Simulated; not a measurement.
# SnPb (model cell, started as rocksalt type): following an unstable mode, part 2 of 3

Which phase does SnPb (model cell, started as rocksalt type) fall into along its unstable mode, and how much energy does it gain?

DFT PBEsol, scalar-relativistic, plane waves, PAW; PAW set soft_1.

So far, highest frequency on the path or at a solved wavevector (cm⁻¹): step 2 (the dispersion) 113. Also lowest frequency on the path (cm⁻¹): step 2 -26.3.

The structure was built from a prototype and need not be the compound's stable phase.

## Step 5: Energy along the mode, all amplitudes (two of the runs are shown above)

An imaginary frequency means negative curvature, so the energy should fall and then rise again as anharmonic terms take over.

This step gave:

```yaml
depth_at_the_lowest_point_sampled: 20.25 meV/atom
largest_atomic_shift_at_that_point: 0.6 Å
```

The energy from the parent by largest atomic shift:

| largest atomic shift (Å) | energy from the parent (meV/atom) |
| --- | --- |
| 0.000 | 0 |
| 0.040 | -0.206 |
| 0.080 | -0.831 |
| 0.140 | -2.59 |
| 0.220 | -6.51 |
| 0.320 | -12.3 |
| 0.450 | -17.7 |
| 0.600 | -20.3 |

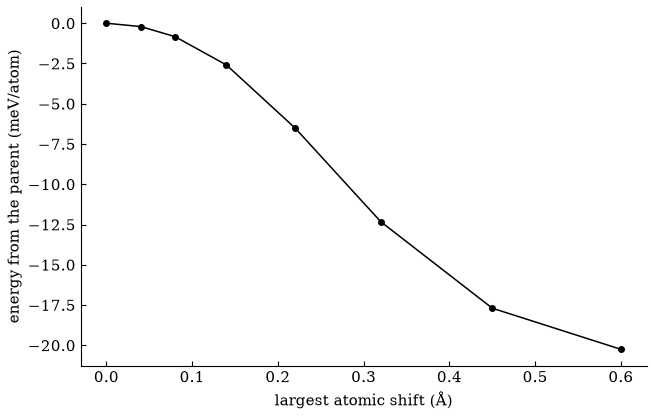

Energy from the parent, plotted against largest atomic shift.

Displacement at unit largest shift by atom:

| atom | x (Å) | y (Å) | z (Å) | size |
| --- | --- | --- | --- | --- |
| Pb1 | 0.000 | -0.693 | -0.693 | 0.980 |
| Pb2 | 0.000 | 0.693 | 0.693 | 0.980 |
| Sn3 | 0.000 | 0.707 | 0.707 | 1.000 |
| Sn4 | 0.000 | -0.707 | -0.707 | 1.000 |

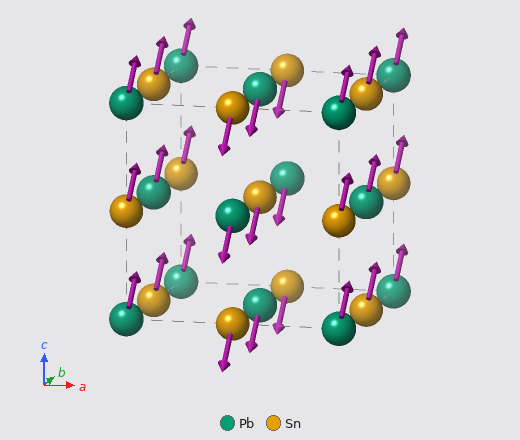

Displacement at unit largest shift as arrows, the longest 1.000 Å. Some periodic images of atoms are drawn too.

The lowest of the steps tried is the last one, at 0.6 Å, 20.3 meV/atom below the parent; the bottom of the well need not coincide with a step.

## Step 6: Relaxing from the distorted cell

Starting from the lowest point found, all atoms and the cell are let go, so that strain and other modes of the same symmetry can join in.

Contents of input.yaml:

```yaml
crystal:
  lattice:
    - [0.0, -3.1111967091, -3.1111967091]
    - [0.0, 3.1111967091, -3.1111967091]
    - [6.2223934182, 0.0, 0.0]
  atoms:
    - { symbol: Pb, position: [0.6336840315, 0.5, 0.5] }
    - { symbol: Pb, position: [-0.1336840315, 0.0, 0.0] }
    - { symbol: Sn, position: [0.3636331584, 0.5, 0.0] }
    - { symbol: Sn, position: [0.1363668416, 0.0, 0.5] }
kpoints:
  mp_grid: { grid: [10, 10, 8] }
hamiltonian:
  xc: pbesol
  pseudopotentials: { kind: paw, paw: { folder: soft_1 }, xc_functional: pbe }
scf:
  occupations: { method: methfessel_paxton, width: 0.2 }
output:
  forces: true
  stress: true
  eigenvalues: true
relax:
  adjacent_minimum: "off"
  f_tol: 0.002
  max_steps: 120
  cell: { stress_tol: 0.03 }
```

On the command line:

```
$ dft run input.yaml --threads 4 --pin off --max-ram 10240MiB --backend cpu --events-out ev --progress --plain --runs-dir out
```

Numbers of over 12 decimals in the logs are rounded to 6 here.

Output:

```text
[...]
Crystal: 4 atoms, lattice volume = 120.460 Å³
Basis set: ecut = 420 eV, 2405 PW (Γ), exchange–correlation on 60×60×90 points (8 copies of the dense FFT grid, shifted against one another)
Bands: 34, of which v1, the nominal top of the filled ones, is band 28 counted from 1 (27 counted from 0)
Symmetry: 8 space group operations
[...]
k-points: 180 of 800
[...]
SCF iter   1: F=—  HF=-35413.974377 eV  |F-HF|=—  |Δ(HF+E_count)|=         —  Δρ=2.07e-2  dr2=1.19e0  ethr=3.10e-3  ⟨swp⟩=6.9  Hψ=28206  notcnv=0
[...]
SCF iter   8: F=-35413.529678 eV  HF=-35413.529678 eV  |F-HF|=3.08e-9  |Δ(HF+E_count)|=   2.77e-8  S|Δr|=    0.00e0  Δρ=3.29e-6  dr2=1.79e-8  ethr=1.79e-10  ⟨swp⟩=9.9  Hψ=31390  notcnv=0
SCF 1 converged in 8 iterations: F = -35413.529678 eV  dr2 = 1.79e-8
[...]
relax step   1: F+E_penalty+E_count = -35413.52967838 eV  Δ(F+E_penalty+E_count) = +0.000e0 eV  max|allowed force component| = 1.762e-2 eV/Å  Δτ_max = 0.0000 Å  P = -0.805 GPa  Ω = 120.460 Å³  (8 SCF iters, dr2 threshold 1.00e-7 eV, accepted)
Crystal: 4 atoms, lattice volume = 116.372 Å³
Basis set: ecut = 420 eV, 2311 PW (Γ), exchange–correlation on 60×60×90 points (8 copies of the dense FFT grid, shifted against one another)
[...]
SCF iter   6: F=-35413.666091 eV  HF=-35413.666091 eV  |F-HF|=4.14e-8  |Δ(HF+E_count)|=   1.54e-7  S|Δr|=    0.00e0  Δρ=8.83e-6  dr2=1.14e-7  ethr=7.14e-10  ⟨swp⟩=7.4  Hψ=29701  notcnv=0
SCF 2 converged in 6 iterations: F = -35413.666091 eV  dr2 = 1.14e-7
relax step   2: F+E_penalty+E_count = -35413.66609091 eV  Δ(F+E_penalty+E_count) = -1.364e-1 eV  max|allowed force component| = 4.714e-2 eV/Å  Δτ_max = 0.0488 Å  P = +0.267 GPa  Ω = 116.372 Å³  energy of the carried Pulay correction = +4.590e-4 eV  (6 SCF iters, dr2 threshold 4.00e-7 eV, accepted)
Crystal: 4 atoms, lattice volume = 116.983 Å³
Basis set: ecut = 420 eV, 2299 PW (Γ), exchange–correlation on 60×60×90 points (8 copies of the dense FFT grid, shifted against one another)
[...]
SCF iter   6: F=-35413.763409 eV  HF=-35413.763409 eV  |F-HF|=4.75e-8  |Δ(HF+E_count)|=   1.34e-7  S|Δr|=    0.00e0  Δρ=1.16e-5  dr2=1.88e-7  ethr=7.14e-10  ⟨swp⟩=7.4  Hψ=29783  notcnv=0
SCF 3 converged in 6 iterations: F = -35413.763409 eV  dr2 = 1.88e-7
relax step   3: F+E_penalty+E_count = -35413.76340907 eV  Δ(F+E_penalty+E_count) = -9.732e-2 eV  max|allowed force component| = 1.272e-1 eV/Å  Δτ_max = 0.0854 Å  P = -0.286 GPa  Ω = 116.983 Å³  energy of the carried Pulay correction = +3.887e-4 eV  (6 SCF iters, dr2 threshold 4.00e-7 eV, accepted)
[... from here on, the SCF cycles and remarks between the steps are left out ...]
relax step   4: F+E_penalty+E_count = -35413.83755840 eV  Δ(F+E_penalty+E_count) = -7.415e-2 eV  max|allowed force component| = 3.498e-2 eV/Å  Δτ_max = 0.1940 Å  P = +0.847 GPa  Ω = 112.757 Å³  energy of the carried Pulay correction = +8.878e-4 eV  (7 SCF iters, dr2 threshold 4.00e-7 eV, accepted)
relax step   5: F+E_penalty+E_count = -35413.89344294 eV  Δ(F+E_penalty+E_count) = -5.588e-2 eV  max|allowed force component| = 2.421e-2 eV/Å  Δτ_max = 0.1898 Å  P = -0.485 GPa  Ω = 114.744 Å³  energy of the carried Pulay correction = +6.493e-4 eV  (7 SCF iters, dr2 threshold 4.00e-7 eV, accepted)
relax step   6: F+E_penalty+E_count = -35413.90598483 eV  Δ(F+E_penalty+E_count) = -1.254e-2 eV  max|allowed force component| = 1.189e-1 eV/Å  Δτ_max = 0.1571 Å  P = +0.813 GPa  Ω = 112.214 Å³  energy of the carried Pulay correction = +9.543e-4 eV  (7 SCF iters, dr2 threshold 4.00e-7 eV, accepted)
relax step   7: F+E_penalty+E_count = -35413.91319763 eV  Δ(F+E_penalty+E_count) = -7.213e-3 eV  max|allowed force component| = 8.186e-2 eV/Å  Δτ_max = 0.1957 Å  P = +1.123 GPa  Ω = 111.147 Å³  energy of the carried Pulay correction = +1.086e-3 eV  (7 SCF iters, dr2 threshold 4.00e-7 eV, accepted)
relax step   8: F+E_penalty+E_count = -35413.93640671 eV  Δ(F+E_penalty+E_count) = -2.321e-2 eV  max|allowed force component| = 2.701e-3 eV/Å  Δτ_max = 0.0708 Å  P = +0.021 GPa  Ω = 113.387 Å³  energy of the carried Pulay correction = +8.115e-4 eV  (6 SCF iters, dr2 threshold 4.00e-7 eV, accepted)
relax step   9: F+E_penalty+E_count = -35413.94046621 eV  Δ(F+E_penalty+E_count) = -4.060e-3 eV  max|allowed force component| = 4.251e-4 eV/Å  Δτ_max = 0.0020 Å  P = +0.001 GPa  Ω = 113.531 Å³  energy of the carried Pulay correction = +7.942e-4 eV  (5 SCF iters, dr2 threshold 3.01e-7 eV, accepted)
relax step  10: F+E_penalty+E_count = -35413.94151097 eV  Δ(F+E_penalty+E_count) = -1.045e-3 eV  max|allowed force component| = 1.234e-4 eV/Å  Δτ_max = 0.0004 Å  P = +0.062 GPa  Ω = 113.493 Å³  energy of the carried Pulay correction = +7.987e-4 eV  (4 SCF iters, dr2 threshold 2.34e-7 eV, accepted)
relax step  11: F+E_penalty+E_count = -35413.94227065 eV  Δ(F+E_penalty+E_count) = -7.597e-4 eV  max|allowed force component| = 2.204e-4 eV/Å  Δτ_max = 0.0001 Å  P = -0.005 GPa  Ω = 113.604 Å³  energy of the carried Pulay correction = +7.853e-4 eV  (3 SCF iters, dr2 threshold 2.19e-7 eV, accepted)
relax step  12: F+E_penalty+E_count = -35413.94230148 eV  Δ(F+E_penalty+E_count) = -3.082e-5 eV  max|allowed force component| = 2.080e-4 eV/Å  Δτ_max = 0.0001 Å  P = +0.000 GPa  Ω = 113.599 Å³  energy of the carried Pulay correction = +7.860e-4 eV  (4 SCF iters, dr2 threshold 5.66e-9 eV, accepted)
Basis set: ecut = 420 eV, 2205 PW (Γ), exchange–correlation on 72×72×72 points (8 copies of the dense FFT grid, shifted against one another)
[...]
SCF iter   6: F=-35413.942850 eV  HF=-35413.942850 eV  |F-HF|=0.00e0  |Δ(HF+E_count)|=  7.28e-12  S|Δr|=    0.00e0  Δρ=5.47e-8  dr2=2.79e-12  ethr=1.00e-12  ⟨swp⟩=6.9  Hψ=30157  notcnv=0
SCF 13 converged in 6 iterations: F = -35413.942850 eV  dr2 = 2.79e-12
relax step  13: F+E_penalty+E_count = -35413.94284953 eV  Δ(F+E_penalty+E_count) = -5.481e-4 eV  max|allowed force component| = 2.080e-4 eV/Å  Δτ_max = 0.0000 Å  P = -0.001 GPa  Ω = 113.599 Å³  stress off target by 1.29e-2 GPa  SCF on the basis re-selected at this cell (its energy is not comparable with the rows above)  (6 SCF iters)
basis re-selected at this cell: Δ(F+E_penalty+E_count) = -5.481e-4 eV, ΔP = -0.001 GPa vs the last step (what re-selecting the basis moved, of the pressure what is left beyond the Pulay correction that the steps carried, after the strain that the cell walked since its last selection, with what the two solves' SCF thresholds leave and, on support functions, any second-order correction that the steps lacked; it is no measure of the basis error at this ecutwfc). The dense FFT grid was sized anew with the basis: this SCF ran on 36×36×36 points, the steps before it on 30×30×45, so part of this shift can come from that change (see relax.cell in the input reference). [rest of the remark cut]
SCF converged after 6 iterations
[...]
Free energy (F): -35413.942850 eV
[...]
Internal energy: -35413.947139 eV  (E = F + TS)
E sigma→0 (E₀):  -35413.943922 eV
Entropy (-TS):   0.004289 eV (1.072 meV/atom)
Fermi energy:    11.103163 eV
[...]
--- Forces (eV/Å), atoms counted from 1 ---
  atom   1  Pb     0.00000000     0.00006434     0.00006434
  atom   2  Pb     0.00000000    -0.00006434    -0.00006434
  atom   3  Sn     0.00000000    -0.00020799    -0.00020799
  atom   4  Sn     0.00000000     0.00020799     0.00020799
  max |Σ_I F_I| component: 0.00e0 eV/Å
--- Stress (GPa, compression-positive) ---
       -0.012939      -0.000000       0.000000
       -0.000000       0.005167       0.001051
        0.000000       0.001051       0.005167
  P = ⅓ Tr σ = -0.0009 GPa (-0.009 kbar)
--- Band table (eV; the first three rows and the last of 180) ---
  k-point 0: bands = [... 24 lower, 7.5018, 7.6128, 7.6382, 12.9094, 13.0154, 13.1014, 13.1554, 13.2772, ... 2 higher]
  k-point 1: bands = [... 24 lower, 7.7361, 7.7615, 8.4652, 12.5163, 12.5188, 12.6591, 12.7086, 13.4015, ... 2 higher]
  k-point 2: bands = [... 24 lower, 8.1007, 8.1265, 10.1247, 11.5083, 11.5377, 11.9151, 11.9606, 13.7526, ... 2 higher]
  k-point 179: bands = [... 24 lower, 6.5865, 6.5865, 6.6147, 6.6147, 16.4159, 16.4159, 16.7145, 16.7145, ... 2 higher]
--- Relaxed structure (12 steps of the walk, 12 accepted, 1 SCFs on fresh bases) ---
  F+E_penalty+E_count = -35413.94284953 eV   max|allowed force component| = 2.080e-4 eV/Å   (the final SCF, on the basis selected at the relaxed cell)
  cell:  # Å, volume = 113.5986 Å³
    - [0, -3.403155, -3.403155]
    - [0, 3.413065, -3.413065]
    - [4.890086, 0, 0]
  atoms:
    - { symbol: Pb, position: [0.750037, 0.5, 0.5] }
    - { symbol: Pb, position: [-0.250037, 0.0, 0] }
    - { symbol: Sn, position: [0.249959, 0.5, 0] }
    - { symbol: Sn, position: [0.250041, 0.0, 0.5] }
```

Elapsed: 2.4 min, on 4 threads of Arm Neoverse V1, shared host; peak memory 0.83 GiB.

Step by step:

| step | energy less that of the first step (eV) | largest force component (eV/Å) | pressure (GPa) | volume (Å³) |
| --- | --- | --- | --- | --- |
| 1 | 0.0000 | 0.0176 | -0.80 | 120.46 |
| 2 | -0.1364 | 0.0471 | 0.27 | 116.37 |
| 3 | -0.2337 | 0.1272 | -0.29 | 116.98 |
| 4 | -0.3079 | 0.0350 | 0.85 | 112.76 |
| 5 | -0.3638 | 0.0242 | -0.49 | 114.74 |
| 6 | -0.3763 | 0.1189 | 0.81 | 112.21 |
| 7 | -0.3835 | 0.0819 | 1.12 | 111.15 |
| 8 | -0.4067 | 0.0027 | 0.02 | 113.39 |
| 9 | -0.4108 | 0.0004 | 0.00 | 113.53 |
| 10 | -0.4118 | 0.0001 | 0.06 | 113.49 |
| 11 | -0.4126 | 0.0002 | -0.01 | 113.60 |
| 12 | -0.4126 | 0.0002 | 0.00 | 113.60 |
| 13* | -0.4132 | 0.0002 | 0.00 | 113.60 |

Relaxation steps marked * repeat the geometry before them on a plane-wave basis chosen anew for their cell, so energy and pressure can jump there.

The run keeps the 8 symmetry operations that it works with, so distortions that break them were not tested.

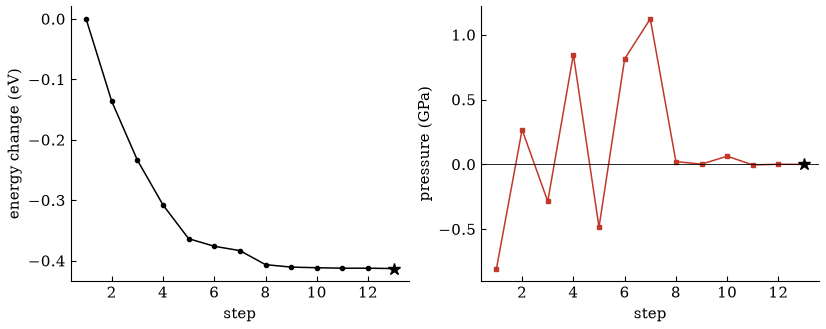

Energy and pressure along the relaxation. Stars mark steps on a basis chosen anew.

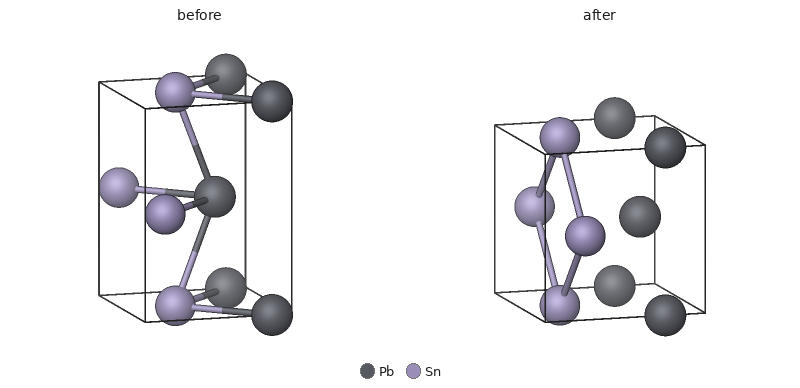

Before and after, at one scale.

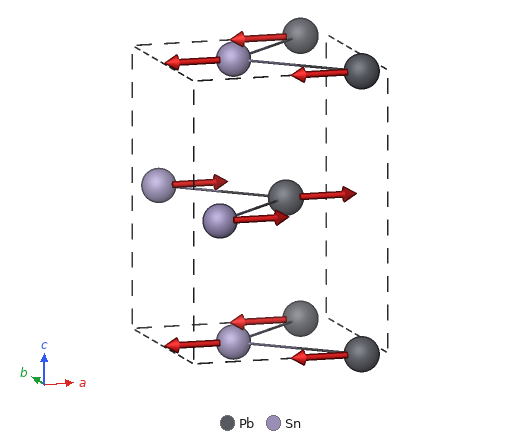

Displacements in the relaxation, exaggerated, measured against the changing cell; the longest in the cell stands for 0.56 Å. Some periodic images of atoms are drawn too.

| cell as run | before | after | change |
| --- | --- | --- | --- |
| a (Å) | 4.400 | 4.813 | +9.4 % |
| b (Å) | 4.400 | 4.827 | +9.7 % |
| c (Å) | 6.222 | 4.890 | -21.4 % |
| volume (Å³/atom) | 30.11 | 28.40 | -5.7 % |

The atoms that moved most (Å, as changes of fractional coordinates times the final cell):

| atom | dx | dy | dz | length |
| --- | --- | --- | --- | --- |
| Pb1 | 0.000 | -0.396 | -0.396 | 0.560 |
| Pb2 | 0.000 | 0.396 | 0.396 | 0.560 |
| Sn3 | 0.000 | 0.387 | 0.387 | 0.547 |
| Sn4 | 0.000 | -0.387 | -0.387 | 0.547 |

The relaxed structure:

```xyz
4
Lattice="0.0000 -3.4032 -3.4032 0.0000 3.4131 -3.4131 4.8901 0.0000 0.0000" Properties=species:S:1:pos:R:3 pbc="T T T"
Pb    2.4450   -0.8460   -4.2590
Pb    0.0000    0.8509    0.8509
Sn    0.0000    0.8559   -2.5572
Sn    2.4450   -0.8509   -0.8509
```

Numbers from this step:

```
pressure        : -8.69e-4 GPa
volume per atom : 28.40 Å³
```

The distorted start has space group Pmmn; the relaxation ends in Cmmm.

## Step 7: The new phase in its own primitive cell

The relaxed structure is symmetrised, reduced to its primitive cell and relaxed tightly, as its phonons need.

System of this step: SnPb (model cell, started as rocksalt type). The structure is orthorhombic, space group Cmmm (No. 65). The conventional cell has a = 4.827 Å, b = 4.890 Å, c = 4.813 Å, α = 90.00°, β = 90.00°, γ = 90.00°. Nearest to Pb lie 8 Sn at 3.41 to 3.43 Å and 4 Pb at 3.44 Å. Sn has 8 Pb at 3.41 to 3.43 Å and 4 Sn at 3.44 Å nearest. Farther neighbours are not listed.

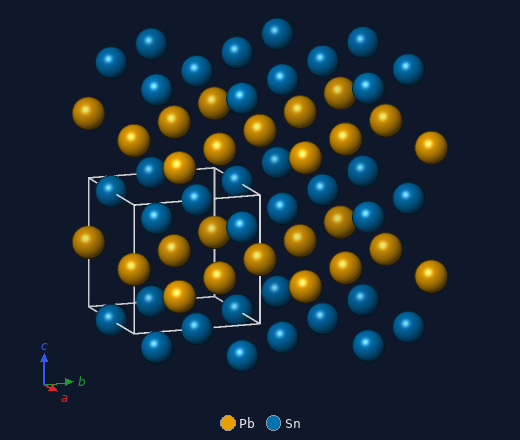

The cell of this step (lead orange, tin blue). 2×2×2 conventional cells are drawn. Some periodic images of atoms are drawn too.

input.yaml, the sections that differ from step 6:

```yaml
crystal:
  lattice:
    - [2.4134015662, -2.4450432007, 0.0]
    - [2.4134015662, 2.4450432007, 0.0]
    - [0.0, 0.0, 4.8127884664]
  atoms:
    - { symbol: Pb, position: [0.0, 0.0, 0.5] }
    - { symbol: Sn, position: [0.5, 0.5, 0.0] }
kpoints:
  mp_grid: { grid: [12, 12, 10] }
relax:
  adjacent_minimum: "off"
  f_tol: 0.001
  max_steps: 60
  cell: { stress_tol: 0.01 }
# hamiltonian, scf, output: as in step 6
```

Output:

```text
[...]
Crystal: 2 atoms, lattice volume = 56.799 Å³
Basis set: ecut = 420 eV, 1097 PW (Γ), exchange–correlation on 48×48×72 points (8 copies of the dense FFT grid, shifted against one another)
Bands: 18, of which v1, the nominal top of the filled ones, is band 14 counted from 1 (13 counted from 0)
Symmetry: 8 space group operations
[...]
k-points: 258 of 1440
[...]
k-point 257: bands = [... 10 lower, 4.5632, 6.2897, 9.4766, 9.4783, 9.5518, 9.5534, 10.9241, 11.0832, ... 4 higher]
--- Relaxed structure (6 steps of the walk, 6 accepted, 1 SCFs on fresh bases) ---
[...]
cell:  # Å, volume = 56.7347 Å³
    - [2.445855, -2.445393, 0]
    - [2.445855, 2.445393, 0]
    - [0, 0, 4.742852]
  atoms:
    - { symbol: Pb, position: [0, 0, 0.500000] }
    - { symbol: Sn, position: [0.500000, 0.500000, 0] }
[key lines of the parts left out:]
SCF converged after 7 iterations
Free energy (F): -17706.963560 eV
Fermi energy:    11.084636 eV
P = ⅓ Tr σ = -0.0009 GPa (-0.009 kbar)
```

It took 29 s on 4 threads; peak memory 0.57 GiB.

Step by step:

| step | energy less that of the first step (eV) | largest force component (eV/Å) | pressure (GPa) | volume (Å³) |
| --- | --- | --- | --- | --- |
| 1 | 0.0000 | 0.0000 | -0.03 | 56.80 |
| 2 | -0.0015 | 0.0000 | 0.00 | 56.75 |
| 3 | -0.0020 | 0.0000 | -0.02 | 56.76 |
| 4 | -0.0020 | 0.0000 | 0.00 | 56.73 |
| 5 | -0.0021 | 0.0000 | -0.03 | 56.77 |
| 6 | -0.0021 | 0.0000 | 0.00 | 56.73 |
| 7* | -0.0021 | 0.0000 | 0.00 | 56.73 |

Relaxation steps marked * repeat the geometry before them on a plane-wave basis chosen anew for their cell, so energy and pressure can jump there.

The run keeps the 8 symmetry operations that it works with, so distortions that break them were not tested.

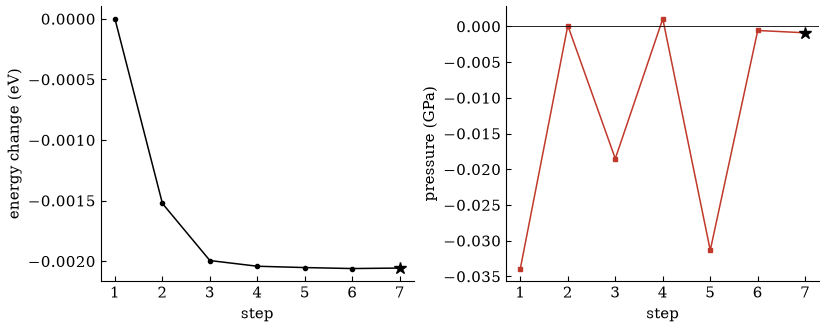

Energy and pressure along the relaxation. Stars mark steps on a basis chosen anew.

| cell as run | before | after | change |
| --- | --- | --- | --- |
| a (Å) | 3.436 | 3.459 | +0.7 % |
| b (Å) | 3.436 | 3.459 | +0.7 % |
| c (Å) | 4.813 | 4.743 | -1.5 % |
| γ (°) | 90.75 | 89.99 | -0.8 % |
| volume (Å³/atom) | 28.40 | 28.37 | -0.1 % |

Final coordinates:

```cif
data_structure
_symmetry_space_group_name_H-M 'P 1'
_symmetry_Int_Tables_number 1
_cell_length_a 3.4586
_cell_length_b 3.4586
_cell_length_c 4.7429
_cell_angle_alpha 90.000
_cell_angle_beta 90.000
_cell_angle_gamma 89.989
_cell_volume 56.73
loop_
_atom_site_label
_atom_site_type_symbol
_atom_site_fract_x
_atom_site_fract_y
_atom_site_fract_z
_atom_site_occupancy
Pb1 Pb 0.00000 0.00000 0.50000 1
Sn2 Sn 0.50000 0.50000 0.00000 1
```

Numbers from this step:

```yaml
pressure: -9.05e-4 GPa
volume_per_atom: 28.37 Å³
```

The forces vanish by symmetry and the pressure is -0.001 GPa, within the tolerances set. The cell now holds 28.37 Å³/atom.

[end of part 2 of 3]

[Logs are printed without paths, hosts, clocks, repeated set-up lines and the standing remarks that a program may print on its own settings, such as how far it seeks lower states.]

[Hosts, paths, dates, database ids (printed as entryN), source tags and the programs' standing remarks are cut or masked in the printed files.]
